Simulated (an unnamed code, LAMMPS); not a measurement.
# Structural relaxation of amorphous Al2O3 at 2.87 g/cm^3 (90 atoms), part 3 of 4

Aim: bring amorphous Al2O3 at 2.87 g/cm^3 (90 atoms) to a nearby minimum of the energy and see what moves.

unnamed code; Kohn-Sham DFT, PBE, PAW (set soft_2), plane waves.

The cell: 36 Al and 54 O. The quench rate of 50 K/ps far exceeds what a furnace or splat quench reaches. The starting topology of bonds comes from the classical model. Only the Γ point is sampled in the main run, in a cell whose shortest periodic width is 10 Å.

So far. Step 4 (Relaxation): The relaxation changed the energy by -15.0 meV/atom, and atoms moved by 0.11 Å r.m.s., 0.34 Å at most.

## 6. Single point at the relaxed geometry

One more single point at the end of the walk gives the fuller output and checks the residual forces.

input.yaml

```yaml
crystal:
  lattice:
    - [10.2057, 0.0, 0.0]
    - [0.0, 10.2057, 0.0]
    - [0.0, 0.0, 10.2057]
  atoms:
    - { symbol: Al, position: [0.78911, 0.44349, 0.42881] }
    - { symbol: Al, position: [0.45306, 0.73942, 0.55156] }
    - { symbol: Al, position: [0.15118, 0.77622, 0.05527] }
    - { symbol: Al, position: [0.90263, 0.96288, 0.95807] }
    - { symbol: Al, position: [0.68482, 0.14076, 0.48073] }
    - { symbol: Al, position: [0.66878, 0.8913, 0.38489] }
    - { symbol: Al, position: [0.9881, 0.80243, 0.72553] }
    - { symbol: Al, position: [0.37725, 0.02659, 0.45158] }
    - { symbol: Al, position: [0.73003, 0.6695, 0.62171] }
    - { symbol: Al, position: [0.0763, 0.29464, 0.08941] }
    - { symbol: Al, position: [0.1878, 0.3753, 0.66281] }
    - { symbol: Al, position: [0.51357, 0.30974, 0.13507] }
    - { symbol: Al, position: [0.16193, 0.04467, 0.2268] }
    - { symbol: Al, position: [0.98224, 0.51001, 0.83919] }
    - { symbol: Al, position: [0.18707, 0.78861, 0.45406] }
    - { symbol: Al, position: [0.84306, 0.19694, 0.25301] }
    - { symbol: Al, position: [0.81044, 0.45422, 0.0876] }
    - { symbol: Al, position: [0.42745, 0.42382, 0.85907] }
    - { symbol: Al, position: [0.3971, 0.86944, 0.85701] }
    - { symbol: Al, position: [0.48765, 0.12698, 0.71636] }
    - { symbol: Al, position: [0.60776, 0.01753, 0.11569] }
    - { symbol: Al, position: [0.67434, 0.87696, 0.85435] }
    - { symbol: Al, position: [0.98689, 0.23175, 0.83005] }
    - { symbol: Al, position: [0.85013, 0.73477, 0.14543] }
    - { symbol: Al, position: [0.54552, 0.74509, 0.11913] }
    - { symbol: Al, position: [0.50407, 0.52454, 0.34231] }
    - { symbol: Al, position: [0.2365, 0.66834, 0.76648] }
    - { symbol: Al, position: [0.33858, 0.16269, 0.97617] }
    - { symbol: Al, position: [0.93286, 0.94986, 0.36653] }
    - { symbol: Al, position: [0.64892, 0.57487, 0.9092] }
    - { symbol: Al, position: [0.2725, 0.30718, 0.34787] }
    - { symbol: Al, position: [0.06506, 0.53629, 0.26092] }
    - { symbol: Al, position: [0.20642, 0.05768, 0.72423] }
    - { symbol: Al, position: [0.70492, 0.35424, 0.70305] }
    - { symbol: Al, position: [0.34588, 0.55384, 0.07811] }
    - { symbol: Al, position: [0.02896, 0.58845, 0.53378] }
    - { symbol: O, position: [0.44824, 0.62493, 0.20312] }
    - { symbol: O, position: [0.67401, 0.51552, 0.32911] }
    - { symbol: O, position: [0.55081, 0.03473, 0.43839] }
    - { symbol: O, position: [0.46814, 0.58697, 0.9502] }
    - { symbol: O, position: [0.03741, 0.46875, 0.6718] }
    - { symbol: O, position: [0.70039, 0.68162, 0.0641] }
    - { symbol: O, position: [0.9007, 0.70694, 0.59938] }
    - { symbol: O, position: [0.20895, 0.89734, 0.16033] }
    - { symbol: O, position: [0.51616, 0.85557, 0.98554] }
    - { symbol: O, position: [0.84609, 0.28063, 0.7551] }
    - { symbol: O, position: [0.27876, 0.12502, 0.34083] }
    - { symbol: O, position: [0.19802, 0.1677, 0.08878] }
    - { symbol: O, position: [0.85285, 0.88536, 0.80749] }
    - { symbol: O, position: [0.58007, 0.8781, 0.22948] }
    - { symbol: O, position: [0.73306, 0.9695, 0.00099] }
    - { symbol: O, position: [0.11956, 0.65116, 0.37739] }
    - { symbol: O, position: [0.09272, 0.92432, 0.41316] }
    - { symbol: O, position: [0.82792, 0.82629, 0.2943] }
    - { symbol: O, position: [0.55169, 0.97531, 0.77281] }
    - { symbol: O, position: [0.34706, 0.08167, 0.61512] }
    - { symbol: O, position: [0.18189, 0.60862, 0.11486] }
    - { symbol: O, position: [0.95332, 0.48725, 0.40945] }
    - { symbol: O, position: [0.30494, 0.02366, 0.8695] }
    - { symbol: O, position: [0.14757, 0.3769, 0.2358] }
    - { symbol: O, position: [0.61505, 0.21689, 0.62586] }
    - { symbol: O, position: [0.13486, 0.21781, 0.73245] }
    - { symbol: O, position: [0.73845, 0.49168, 0.59269] }
    - { symbol: O, position: [0.28527, 0.48792, 0.76893] }
    - { symbol: O, position: [0.37214, 0.37806, 0.03338] }
    - { symbol: O, position: [0.35058, 0.8524, 0.45649] }
    - { symbol: O, position: [0.48149, 0.14147, 0.07928] }
    - { symbol: O, position: [0.79467, 0.00367, 0.46117] }
    - { symbol: O, position: [0.62815, 0.77452, 0.5178] }
    - { symbol: O, position: [0.6695, 0.70568, 0.78478] }
    - { symbol: O, position: [0.98054, 0.11185, 0.94968] }
    - { symbol: O, position: [0.97213, 0.8269, 0.05316] }
    - { symbol: O, position: [0.15734, 0.69952, 0.60712] }
    - { symbol: O, position: [0.41434, 0.24436, 0.82856] }
    - { symbol: O, position: [0.43786, 0.58573, 0.4849] }
    - { symbol: O, position: [0.23958, 0.35632, 0.50465] }
    - { symbol: O, position: [0.78614, 0.26737, 0.41026] }
    - { symbol: O, position: [0.0956, 0.93387, 0.70933] }
    - { symbol: O, position: [0.38903, 0.7606, 0.71346] }
    - { symbol: O, position: [0.43643, 0.36152, 0.29053] }
    - { symbol: O, position: [0.69434, 0.12596, 0.21861] }
    - { symbol: O, position: [0.9815, 0.08555, 0.25862] }
    - { symbol: O, position: [0.64788, 0.39917, 0.07989] }
    - { symbol: O, position: [0.26272, 0.76464, 0.91892] }
    - { symbol: O, position: [0.91916, 0.57542, 0.16393] }
    - { symbol: O, position: [0.05199, 0.6699, 0.83339] }
    - { symbol: O, position: [0.82413, 0.51281, 0.91731] }
    - { symbol: O, position: [0.5935, 0.43721, 0.80444] }
    - { symbol: O, position: [0.90618, 0.31565, 0.14434] }
    - { symbol: O, position: [0.05149, 0.37228, 0.9313] }
kpoints:
  mp_grid: { grid: [1, 1, 1] }
hamiltonian:
  xc: pbe
scf:
  occupations: { method: fermi_dirac, width: 0.025 }
output:
  forces: true
  stress: true
  populations: true
  dos:
    method: { smearing: { sigma: 0.08 } }
    de: 0.05
    projected: { site_lists: { Al: [Al], O: [O] } }
  eigenvalues: true
  write_density: true
  write_potential: true
  volumetric_format: npy
```

On the command line:

```console
$ dft run input.yaml --threads 4 --pin off --max-ram 8192MiB --backend cpu --events-out ev --progress --plain --runs-dir out
```

Numbers of over 12 decimals in the logs are rounded to 6 here.

The log of the run:

```text
[...]
Crystal: 90 atoms, lattice volume = 1062.988 Å³
Basis set: ecut = 420 eV, 20719 PW (Γ), exchange–correlation on 144×144×144 points (8 copies of the dense FFT grid, shifted against one another)
Bands: 306, of which v1, the nominal top of the filled ones, is band 216 counted from 1 (215 counted from 0)
Symmetry: 1 space group operations
[...]
k-points: 1
[...]
SCF iter   1: F=—  HF=-50114.550859 eV  |F-HF|=—  |Δ(HF+E_count)|=         —  Δρ=2.15e-3  dr2=5.78e-2  ethr=1.77e-3  ⟨swp⟩=6.0  Hψ=1358  notcnv=0  defer=33
[...]
SCF iter   9: F=-50114.555635 eV  HF=-50114.555635 eV  |F-HF|=1.10e-8  |Δ(HF+E_count)|=   1.31e-8  Δρ=1.17e-6  dr2=1.37e-8  ethr=2.31e-11  ⟨swp⟩=17.0  Hψ=2698  notcnv=0
SCF 1 converged in 9 iterations: F = -50114.555635 eV  dr2 = 1.37e-8
[...]
SCF converged after 9 iterations
Free energy (F): -50114.555635 eV
[...]
Internal energy: -50114.555635 eV  (E = F + TS)
E sigma→0 (E₀):  -50114.555635 eV
Fermi energy:    6.114047 eV
[...]
--- Forces (eV/Å), atoms counted from 1 ---
  atom   1  Al    -0.01076868    -0.00468143    -0.00257452
  atom   2  Al     0.00245101    -0.00868034    -0.00239761
  atom   3  Al     0.00508225    -0.00089396    -0.00907452
  atom   4  Al     0.00975730    -0.00041679    -0.00344854
  atom   5  Al    -0.00361825    -0.00028271    -0.00598237
  atom   6  Al    -0.00097794     0.00693421    -0.00018259
  atom   7  Al    -0.00093463     0.01337129    -0.00422139
  atom   8  Al    -0.01641240    -0.00776532     0.00028648
  atom   9  Al    -0.00361563     0.00170972    -0.00853331
  atom  10  Al     0.00184539    -0.00159537     0.00317800
  atom  11  Al     0.00616592    -0.01002324     0.00047177
  atom  12  Al     0.00230614    -0.00584135     0.00657903
  atom  13  Al     0.00244702     0.01611786     0.01501976
  atom  14  Al    -0.00347617    -0.00604239     0.00475139
[...]
atom  89  O     -0.00231533     0.00218215    -0.00589099
  atom  90  O     -0.00440696     0.00095064     0.00385541
  max |Σ_I F_I| component: 1.32e-4 eV/Å
--- Stress (GPa, compression-positive) ---
       -3.947921       1.261661       2.152973
        1.261691      -3.543999       0.219328
        2.152985       0.219317      -2.309108
  P = ⅓ Tr σ = -3.2670 GPa (-32.670 kbar)
--- Band table (eV) ---
[...]
--- Löwdin populations: 90 sites ---
  site symbol       q [e]
     0     Al      1.6590
     1     Al      1.6519
     2     Al      1.6566
[...]
89      O      6.8345
  spilling = 0.008353 (of n_electrons = 432.000000)
```

It took 16 s on 4 threads of Arm Neoverse V1, shared host; peak memory 1.2 GiB.

Numbers from this run:

* free energy: -50114.5556 eV
* free energy per atom: -556.8284 eV/atom
* SCF cycles: 9
* pressure: -3.267 GPa
* r.m.s. force component: 0.0059 eV/Å
* longest force: 0.03494 eV/Å
* Fermi energy: 6.114 eV
* gap (highest filled to lowest empty level): 3.448 eV
* spilling of the projection: 0.008353

Löwdin charges by element and coordination (they lack the spilled electrons, 0.040 e an atom on average):

| element | coordination | atoms | mean charge (e) | spread | least | most |
| --- | --- | --- | --- | --- | --- | --- |
| Al | all | 36 | 1.35 | 0.0201 | 1.30 | 1.40 |
| Al | 4 | 28 | 1.36 | 0.0172 | 1.33 | 1.40 |
| Al | 5 | 8 | 1.33 | 0.0135 | 1.30 | 1.35 |
| O | all | 54 | -0.836 | 0.0155 | -0.875 | -0.807 |
| O | 2 | 10 | -0.861 | 0.0111 | -0.875 | -0.836 |
| O | 3 | 44 | -0.831 | 0.0097 | -0.850 | -0.807 |

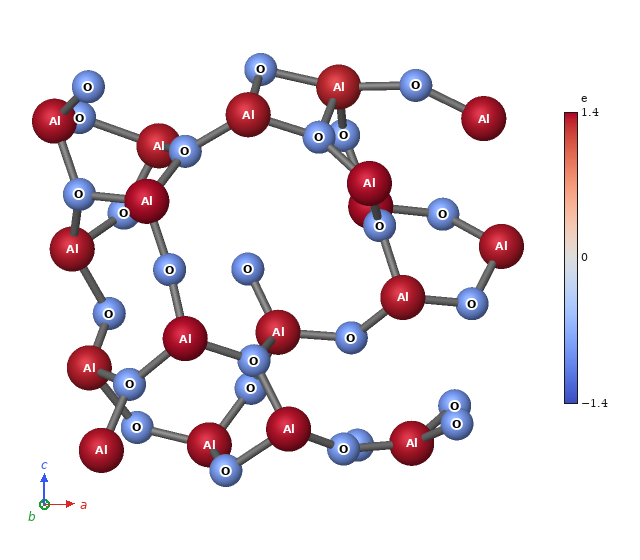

Atoms coloured by Löwdin charge. Drawn is a slice 4 Å thick, seen along the normal of the ac plane. Bonds to atoms that aren't drawn are left out.

States in the cell by windows of 1 eV, zero at the Fermi level; the larger projections on atomic orbitals stand beside the total:

| from (eV) | to (eV) | total | O p | Al p | Al s |
| --- | --- | --- | --- | --- | --- |
| -10 | -9 | 0.0 | 0.0 | 0.0 | 0.0 |
| -9 | -8 | 11.6 | 8.6 | 0.6 | 2.2 |
| -8 | -7 | 34.0 | 25.6 | 2.6 | 4.9 |
| -7 | -6 | 44.8 | 35.0 | 5.9 | 2.6 |
| -6 | -5 | 53.7 | 44.8 | 6.5 | 1.2 |
| -5 | -4 | 60.7 | 54.1 | 4.8 | 0.5 |
| -4 | -3 | 61.5 | 57.7 | 2.2 | 0.2 |
| -3 | -2 | 50.7 | 48.3 | 1.4 | 0.1 |
| -2 | -1 | 7.0 | 6.7 | 0.2 | 0.0 |
| -1 | 1 | 0.0 | 0.0 | 0.0 | 0.0 |
| 1 | 2 | 2.0 | 0.0 | 0.1 | 1.3 |
| 2 | 3 | 0.0 | 0.0 | 0.0 | 0.0 |
| 3 | 4 | 7.4 | 1.2 | 2.6 | 1.8 |
| 4 | 5 | 12.1 | 1.8 | 5.0 | 2.5 |

Between -21 and -10 eV lie 108 more states.

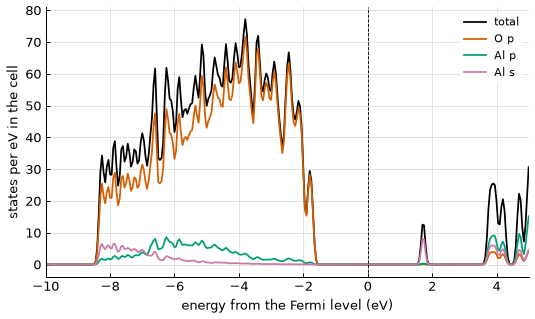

Total and projected density of states, with the broadening of the input.

The levels nearest the highest filled one (over half full), pooled over k-points and spins:

| level less the highest filled one (eV) | occupation |
| --- | --- |
| -0.345 | 2 |
| -0.330 | 2 |
| -0.268 | 2 |
| -0.122 | 2 |
| -0.0667 | 2 |
| 0 | 2 |
| 3.45 | 0 |
| 5.49 | 0 |
| 5.57 | 0 |
| 5.65 | 0 |
| 5.72 | 0 |
| 5.88 | 0 |

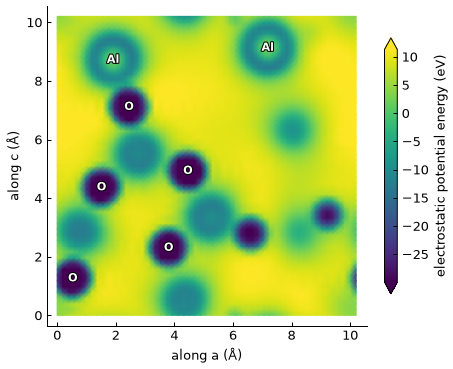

Electrostatic potential energy in the ac plane at fractional y = 0.362, with atoms of Al and O within 0.2 Å of it. With pseudopotentials it is smooth inside the atoms' cores, unlike the true potential. The map starts off the cell's origin, so that atoms lie inside it.

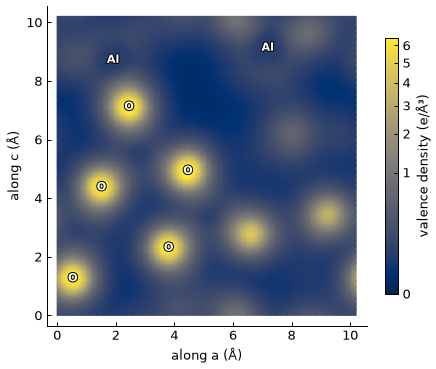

Valence density in the ac plane at fractional y = 0.362, with atoms of Al and O within 0.2 Å of it. It is the smooth field of the valence electrons, not physical close to the nuclei. The map starts off the cell's origin, so that atoms lie inside it. The colour scale is stretched toward low values.

Mean Löwdin charges: Al +1.35, O -0.84 e (they miss 0.84 % of the electrons, so they add up to more than the cell's charge). The largest share in the top eV of filled states is O p (97 % of the projected weight), and in the lowest eV of empty states Al s (66 % of the projected weight).

Local excerpt of 10 atoms (numbers count through the whole input) about O75, which has 2 bonded neighbours where the commonest count for O is 3; x, y, z are measured from there.

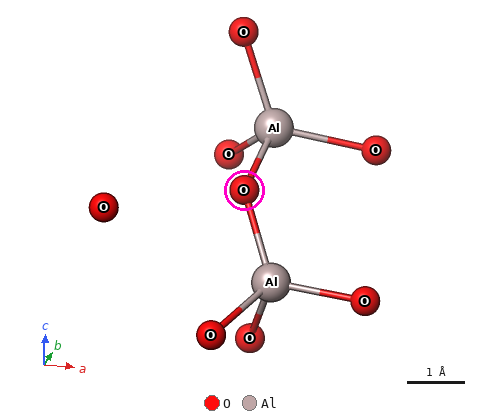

The atoms of the table, within 3.1 Å (arrows a, b, c point along x, y, z); some may hide others; the central atom is ringed.

| atom | x | y | z | distance (Å) | bonds | Löwdin charge (e) |
| --- | --- | --- | --- | --- | --- | --- |
| O75 | 0.00 | 0.00 | 0.00 | 0.00 | 2 | -0.87 |
| Al2 | 0.16 | 1.57 | 0.68 | 1.72 | 4 | 1.35 |
| Al26 | 0.68 | -0.62 | -1.46 | 1.72 | 4 | 1.34 |
| O69 | 1.94 | 1.93 | 0.34 | 2.76 | 3 | -0.82 |
| O66 | -0.89 | 2.72 | -0.29 | 2.88 | 3 | -0.84 |
| O37 | 0.11 | 0.40 | -2.88 | 2.91 | 3 | -0.83 |
| O38 | 2.41 | -0.72 | -1.59 | 2.97 | 2 | -0.87 |
| O79 | -0.50 | 1.78 | 2.33 | 2.98 | 3 | -0.83 |
| O80 | -0.01 | -2.29 | -1.98 | 3.03 | 3 | -0.83 |
| O76 | -2.02 | -2.34 | 0.20 | 3.10 | 2 | -0.87 |

The column of bonds counts only the pairs O-Al within 2.23 Å; other neighbours, such as metal atoms beside each other in a compound, aren't counted, and periodic images can show an atom twice.

## 7. K-mesh 2×2×2

Large cells are often run on few k-points; this run checks whether the reference had enough.

input.yaml: that of step 6 with these lines changed.

```diff
@@ -8,3 +8,3 @@
 kpoints:
-  mp_grid: { grid: [1, 1, 1] }
+  mp_grid: { grid: [2, 2, 2] }
 hamiltonian:
@@ -22,4 +22 @@
   eigenvalues: true
-  write_density: true
-  write_potential: true
-  volumetric_format: npy
```

The log of the run:

```text
[...]
Crystal: 90 atoms, lattice volume = 1062.988 Å³
Basis set: ecut = 420 eV, 20719 PW (Γ), exchange–correlation on 144×144×144 points (8 copies of the dense FFT grid, shifted against one another)
Bands: 306, of which v1, the nominal top of the filled ones, is band 216 counted from 1 (215 counted from 0)
Symmetry: 1 space group operations
[...]
k-points: 8
[...]
SCF iter   1: F=—  HF=-50114.721859 eV  |F-HF|=—  |Δ(HF+E_count)|=         —  Δρ=2.11e-3  dr2=5.65e-2  ethr=1.77e-3  ⟨swp⟩=6.0  Hψ=10875  notcnv=0  defer=291
[...]
SCF iter   8: F=—  HF=-50114.725675 eV  |F-HF|=—  |Δ(HF+E_count)|=   6.86e-7  Δρ=5.93e-6  dr2=3.01e-7  ethr=1.61e-10  ⟨swp⟩=2.0  Hψ=3499  notcnv=0  defer=673
SCF iter   9: F=-50114.725675 eV  HF=-50114.725675 eV  |F-HF|=9.74e-9  |Δ(HF+E_count)|=   1.19e-8  Δρ=1.25e-6  dr2=1.54e-8  ethr=2.31e-11  ⟨swp⟩=12.4  Hψ=14588  notcnv=0
SCF 1 converged in 9 iterations: F = -50114.725675 eV  dr2 = 1.54e-8
[...]
SCF converged after 9 iterations
Free energy (F): -50114.725675 eV
[...]
Internal energy: -50114.725675 eV  (E = F + TS)
E sigma→0 (E₀):  -50114.725675 eV
Fermi energy:    6.135061 eV
[...]
Σ components = -50114.725675   (vs F -50114.725675, Δ=0.00e0)
--- Forces (eV/Å), atoms counted from 1 ---
  atom   1  Al    -0.00695980    -0.01104053    -0.00199741
  atom   2  Al     0.00364557    -0.00574309    -0.00279993
  atom   3  Al    -0.00376495    -0.00224634    -0.01511603
  atom   4  Al     0.01318073     0.00141895    -0.00350977
[...]
atom  90  O     -0.00310110     0.00125044    -0.00098679
  max |Σ_I F_I| component: 1.34e-4 eV/Å
--- Stress (GPa, compression-positive) ---
       -3.899352       1.265832       2.140802
        1.265863      -3.498248       0.229275
        2.140813       0.229264      -2.277430
  P = ⅓ Tr σ = -3.2250 GPa (-32.250 kbar)
--- Band table (eV; the first three rows and the last of 8) ---
[...]
--- Löwdin populations: 90 sites ---
  site symbol       q [e]
     0     Al      1.6603
     1     Al      1.6521
     2     Al      1.6589
[...]
89      O      6.8343
  spilling = 0.008347 (of n_electrons = 432.000000)
```

Run time: 2.3 min. Hardware: 4 threads; peak memory 6.3 GiB; 9.2 min of CPU time.

Geometry and reference: those of the single point at the relaxed geometry.

Forces differ from those of the single point at the relaxed geometry by 4.6 meV/Å r.m.s.; the energy by -1.9 meV/atom and the pressure by +0.042 GPa. It took 2.3 min and 9 cycles; the reference's time can't be set against it, since the two runs asked for unlike analyses.

[end of part 3 of 4]

[Logs are printed without paths, hosts, clocks, repeated set-up lines and the standing remarks that a program may print on its own settings, such as how far it seeks lower states.]

[Hosts, paths, dates, database ids (printed as entryN), source tags and the programs' standing remarks are cut or masked in the printed files.]
